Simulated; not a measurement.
BSiH₇O₂: nudged elastic band (part 2 of 2)

Continued. System: BSiH₇O₂. Method: RKS B3LYP-D4/6-31G*. It belongs to a series of runs on one base structure; here: band between the two ends.

Geometry of the input (Å):
```
B  -0.4795  -0.6949  0.0238
O  -0.1168  -1.6278  0.9554
H  -0.8747  -2.1310  1.2819
O  0.4806  0.1002  -0.5274
H  1.3567  -0.1138  -0.1661
H  -1.6099  -0.5424  -0.3370
Si 0.5104  2.9544  1.0850
H  0.5902  4.2189  1.8672
H  1.6180  2.9343  0.0968
H  -0.8028  2.8929  0.3983
H  0.6518  1.8120  2.0250
```

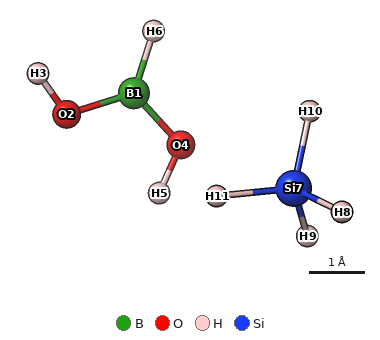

**Figure 1.** The starting structure (ball-and-stick view, seen at a tilt; atoms are numbered from 1 in the order of the input).

Log, continued
```
NEB iter  52: max|band force component| = 6.483e-2 eV/Å  barrier→ = 2.8954 eV  barrier← = 1.1702 eV  CI = image 4  Δτ_max = 0.0805 Å  (164 SCF iters)
NEB iter  53: max|band force component| = 6.116e-2 eV/Å  barrier→ = 2.8954 eV  barrier← = 1.1702 eV  CI = image 4  Δτ_max = 0.1608 Å  (160 SCF iters)
NEB iter  54: max|band force component| = 8.082e-2 eV/Å  barrier→ = 2.8954 eV  barrier← = 1.1702 eV  CI = image 4  Δτ_max = 0.1608 Å  (157 SCF iters)
NEB iter  55: max|band force component| = 9.142e-2 eV/Å  barrier→ = 2.8954 eV  barrier← = 1.1702 eV  CI = image 4  Δτ_max = 0.0805 Å  (156 SCF iters)
NEB iter  56: max|band force component| = 9.750e-2 eV/Å  barrier→ = 2.8954 eV  barrier← = 1.1702 eV  CI = image 4  Δτ_max = 0.0404 Å  (156 SCF iters)
NEB iter  57: max|band force component| = 8.583e-2 eV/Å  barrier→ = 2.8954 eV  barrier← = 1.1702 eV  CI = image 4  Δτ_max = 0.0403 Å  (158 SCF iters)
NEB iter  58: max|band force component| = 9.569e-2 eV/Å  barrier→ = 2.8954 eV  barrier← = 1.1702 eV  CI = image 4  Δτ_max = 0.0201 Å  (155 SCF iters)
NEB iter  59: max|band force component| = 5.290e-2 eV/Å  barrier→ = 2.8954 eV  barrier← = 1.1702 eV  CI = image 4  Δτ_max = 0.0201 Å  (159 SCF iters)
the calculation of the forces begins
reference -12762.49449756 eV, -469.0130220559 hartree; 21, 21 occupied and 57, 57 virtual orbitals, 851 factors
850 factors; integrals over basis functions are off by at most 7.1e-4 eV
mean field evaluation 2880: about -12761.1679 eV, gradient 8.6e0 eV
mean field -12761.36110569 eV, -468.9713706729 hartree, gradient 1.4e-5 eV, S^2 0.000000; 1 other end points of the search recorded, 0 dependent functions left out
the calculation of the forces begins
reference -12761.36134233 eV, -468.9713793694 hartree; 21, 21 occupied and 57, 57 virtual orbitals, 850 factors
NEB iter  60: max|band force component| = 3.925e-2 eV/Å  barrier→ = 2.8954 eV  barrier← = 1.1702 eV  CI = image 4  Δτ_max = 0.0000 Å  (336 SCF iters)
```

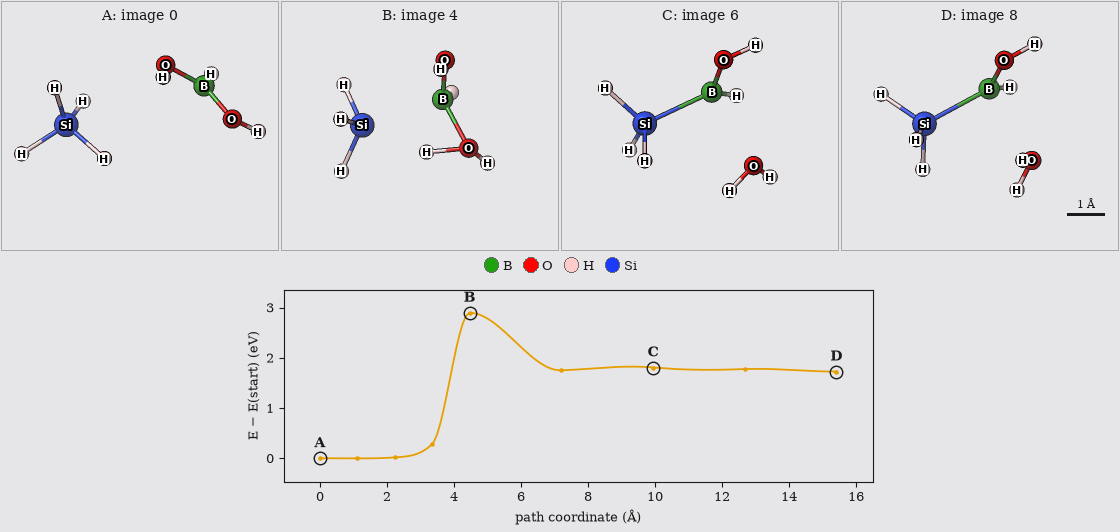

**Figure 2.** Images of the last band (counted from 0; ball-and-stick, seen at a tilt) above the energy along the path; the line is a cubic interpolation that uses the forces. The highest image is number 4, 2.895 eV above the start and 1.170 eV above the end (the climbing image); the end lies 1.725 eV above the start. The path is 15.41 Å long. The band converged in 60 iterations.

```
Total energy: -12761.65607227 eV, -468.9822104948 hartree
Atom 0 at    -0.266983     0.149423     0.162064 Å, force    -0.000027     0.000002     0.000040 eV/Å
Atom 1 at     0.295505    -0.661395     1.439081 Å, force    -0.000006    -0.000002    -0.000017 eV/Å
Atom 2 at    -0.453252    -1.055161     1.923522 Å, force     0.000024     0.000045    -0.000005 eV/Å
Atom 3 at     0.455546    -0.051314    -0.993973 Å, force     0.000116    -0.000001     0.000010 eV/Å
Atom 4 at     1.410817    -0.090608    -0.842156 Å, force    -0.000103    -0.000001    -0.000002 eV/Å
Atom 5 at    -1.458459     0.104796     0.088809 Å, force     0.000019     0.000002     0.000009 eV/Å
Atom 6 at     0.211526     2.310823     0.848020 Å, force     0.000000     0.000001     0.000006 eV/Å
Atom 7 at    -0.130227     2.955991     2.155780 Å, force    -0.000003     0.000001     0.000001 eV/Å
Atom 8 at     1.629901     2.664972     0.539232 Å, force    -0.000000    -0.000001     0.000002 eV/Å
Atom 9 at    -0.649648     2.958530    -0.178716 Å, force    -0.000001     0.000002    -0.000004 eV/Å
Atom 10 at     0.279073     0.516744     1.561136 Å, force    -0.000019    -0.000047    -0.000041 eV/Å
Dipole moment:     0.034125    -0.338281     0.428008 e Å
this run last wrote the band of iteration 60 to [file]; this run last wrote the band within `neb.f_tol` of iteration 26 to [file]
```

The last band as extended XYZ (Å, eV, eV/Å)
```
11
Properties=species:S:1:pos:R:3:forces:R:3 image=0 energy=-12764.55119
B    -0.4795   -0.6949    0.0238    0.0137   0.0036  -0.0138
O    -0.1168   -1.6278    0.9554   -0.0055   0.0101  -0.0039
H    -0.8747   -2.1310    1.2819    0.0018  -0.0001  -0.0069
O     0.4806    0.1002   -0.5274   -0.0066  -0.0228   0.0256
H     1.3567   -0.1138   -0.1661   -0.0060   0.0064  -0.0088
H    -1.6099   -0.5424   -0.3370    0.0027   0.0008   0.0084
Si    0.5104    2.9544    1.0850   -0.0026   0.0088   0.0021
H     0.5902    4.2189    1.8672    0.0002   0.0012   0.0004
H     1.6180    2.9343    0.0968    0.0015  -0.0041  -0.0019
H    -0.8028    2.8929    0.3983    0.0023  -0.0041   0.0006
H     0.6518    1.8120    2.0250   -0.0015   0.0003  -0.0018
11
Properties=species:S:1:pos:R:3:forces:R:3 image=1 energy=-12764.55432
B    -0.4706   -0.6963    0.0689   -0.0007  -0.0010  -0.0008
O     0.0986   -1.5888    0.9340    0.0033  -0.0003  -0.0008
H    -0.5626   -2.1300    1.3857   -0.0010  -0.0018  -0.0010
O     0.3316    0.1437   -0.6427   -0.0004   0.0008   0.0008
H     1.2684   -0.0078   -0.4357   -0.0010   0.0002  -0.0001
H    -1.6527   -0.6170   -0.0966   -0.0005  -0.0004   0.0022
Si    0.4574    2.9328    1.0885    0.0001   0.0005  -0.0002
H     0.6118    4.1721    1.8991    0.0005   0.0007  -0.0005
H     1.7693    2.6051    0.4723    0.0005  -0.0009   0.0012
H    -0.5656    3.1604    0.0401    0.0010   0.0011  -0.0012
H     0.0382    1.8285    1.9892   -0.0019   0.0011   0.0002
11
Properties=species:S:1:pos:R:3:forces:R:3 image=2 energy=-12764.53400
B    -0.3905   -0.5593    0.0420   -0.0015  -0.0073  -0.0011
O     0.1358   -1.2980    1.0656   -0.0024  -0.0126  -0.0058
H    -0.5445   -1.5973    1.6833   -0.0012  -0.0220  -0.0086
O     0.4448   -0.0257   -0.8921    0.0001  -0.0011   0.0027
H     1.3699   -0.2526   -0.7024   -0.0005   0.0021   0.0039
H    -1.5629   -0.3517   -0.0721   -0.0031  -0.0177  -0.0064
Si    0.3727    2.7752    1.1070    0.0017   0.0112   0.0038
H     0.2765    3.9030    2.0721    0.0130   0.0239  -0.0054
H     1.7414    2.7392    0.5306    0.0006  -0.0001  -0.0021
H    -0.6308    2.9601    0.0310   -0.0015   0.0064   0.0055
H     0.1114    1.5100    1.8377   -0.0052   0.0171   0.0135
11
Properties=species:S:1:pos:R:3:forces:R:3 image=3 energy=-12764.26683
B    -0.3451   -0.3387    0.1079   -0.0432  -0.3356  -0.0419
O     0.1885   -1.0409    1.1612   -0.0627  -0.2634  -0.1972
H    -0.4533   -1.1449    1.8775    0.0128  -0.0736  -0.0433
O     0.4379   -0.0136   -0.9596    0.0058   0.0352   0.0213
H     1.3656   -0.2612   -0.8186   -0.0131  -0.0979   0.0180
H    -1.4944   -0.0106    0.0648   -0.0142  -0.0940  -0.0287
Si    0.3190    2.5246    1.0333    0.0580   0.1467   0.1343
H    -0.0017    3.3750    2.2022    0.0591   0.2792   0.0398
H     1.7062    2.7536    0.5568    0.0349   0.0771   0.0279
H    -0.6319    2.8227   -0.0679   -0.0048  -0.0975   0.0813
H     0.2331    1.1369    1.5451   -0.0328   0.4239  -0.0115
11
Properties=species:S:1:pos:R:3:forces:R:3 image=4 energy=-12761.65584
B    -0.2670    0.1494    0.1621    0.0000   0.0000   0.0000
O     0.2955   -0.6614    1.4391    0.0000   0.0000   0.0000
H    -0.4533   -1.0552    1.9235    0.0000   0.0000   0.0000
O     0.4555   -0.0513   -0.9940    0.0001   0.0000   0.0000
H     1.4108   -0.0906   -0.8422   -0.0001   0.0000   0.0000
H    -1.4585    0.1048    0.0888    0.0000   0.0000   0.0000
Si    0.2115    2.3108    0.8480    0.0000   0.0000   0.0000
H    -0.1302    2.9560    2.1558    0.0000   0.0000   0.0000
H     1.6299    2.6650    0.5392    0.0000   0.0000   0.0000
H    -0.6496    2.9585   -0.1787    0.0000   0.0000   0.0000
H     0.2791    0.5167    1.5611    0.0000   0.0000   0.0000
11
Properties=species:S:1:pos:R:3:forces:R:3 image=5 energy=-12762.80079
B    -0.4456    0.5555    0.0123    0.0283  -0.0131   0.0021
O     0.3839   -0.3347    2.0945    0.0007  -0.0077  -0.0192
H     0.8796   -0.9485    1.5279   -0.0219   0.0017   0.0018
O     0.3259   -0.2654   -0.7761   -0.0014   0.0057  -0.0078
H     1.1625    0.1461   -1.0398    0.0055  -0.0116   0.0136
H    -1.5391    0.1238    0.2508   -0.0010  -0.0093  -0.0038
Si    0.1109    2.4530    0.4837    0.0036   0.0014   0.0112
H    -0.6685    3.0242    1.6167    0.0116   0.0003   0.0153
H     1.5616    2.5031    0.8446    0.0011   0.0110  -0.0106
H    -0.0491    3.3886   -0.6754   -0.0229  -0.0190   0.0124
H    -0.3981   -0.8429    2.3638   -0.0034   0.0407  -0.0151
11
Properties=species:S:1:pos:R:3:forces:R:3 image=6 energy=-12762.74481
B    -0.2066    0.4914   -0.1796    0.0031   0.0025  -0.0061
O     0.7667   -0.4217    1.8613   -0.0118  -0.0219  -0.0193
H     0.0371   -0.9204    2.2592   -0.0401   0.0306   0.0220
O     0.7434    0.1828   -1.1054    0.0323   0.0191  -0.0026
H     0.6717   -0.7282   -1.4262   -0.0182  -0.0370   0.0085
H    -1.1209   -0.2637    0.0357    0.0105  -0.0013  -0.0220
Si   -0.1524    2.3964    0.5328    0.0093  -0.0078   0.0087
H    -1.3782    2.7626    1.3074    0.0235  -0.0032   0.0051
H     1.0011    2.5767    1.4740   -0.0267   0.0121   0.0103
H     0.0224    3.4228   -0.5376   -0.0272  -0.0005   0.0139
H     0.9395    0.3040    2.4813    0.0453   0.0073  -0.0187
11
Properties=species:S:1:pos:R:3:forces:R:3 image=7 energy=-12762.77599
B     0.0039    0.4903   -0.2257   -0.0063  -0.0051   0.0005
O     0.1173   -0.5776    1.8663   -0.0124  -0.0086  -0.0069
H    -0.5837   -0.1687    2.3986    0.0259   0.0091   0.0059
O     1.2197    0.0842   -0.7019   -0.0006   0.0025  -0.0036
H     1.1748   -0.8093   -1.0754   -0.0063   0.0001  -0.0012
H    -0.9904   -0.1443   -0.4575    0.0031  -0.0023   0.0021
Si   -0.1066    2.3928    0.4990   -0.0036   0.0042   0.0004
H    -0.4437    2.4065    1.9616   -0.0171   0.0011  -0.0084
H     1.1697    3.1562    0.3646   -0.0029  -0.0077   0.0173
H    -1.1788    3.1961   -0.1624    0.0143   0.0027  -0.0069
H     0.9417   -0.2234    2.2357    0.0060   0.0041   0.0009
11
Properties=species:S:1:pos:R:3:forces:R:3 image=8 energy=-12762.82599
B     0.2365    0.5190   -0.3061   -0.0001   0.0056  -0.0090
O    -0.4098   -0.4984    1.7465    0.0007   0.0086   0.0126
H    -1.1254   -0.0152    2.1902    0.0062  -0.0062  -0.0069
O     1.5028    0.0016   -0.3372   -0.0037  -0.0049   0.0043
H     1.5247   -0.8603   -0.7805    0.0006   0.0019  -0.0004
H    -0.6537   -0.0166   -0.9104    0.0019  -0.0010   0.0038
Si    0.0186    2.3599    0.5214   -0.0003  -0.0033   0.0022
H     0.9592    2.5684    1.6668    0.0000   0.0015  -0.0011
H     0.2399    3.4885   -0.4323   -0.0010  -0.0007   0.0020
H    -1.3561    2.5444    1.0845    0.0009   0.0017  -0.0016
H     0.3871   -0.2886    2.2598   -0.0053  -0.0032  -0.0058
```

Summary

```csv
quantity,value
outcome,converged
"highest image above the start",2.895 eV
"highest image above the end",1.170 eV
hardware,"2 threads of Arm Neoverse V2, 24 GiB of memory available, shared host"
wall time,10 min (CPU time 20 min)
peak memory,0.16 GiB
```

Notes

Whether the highest image is a saddle point, and of what order, was not checked.
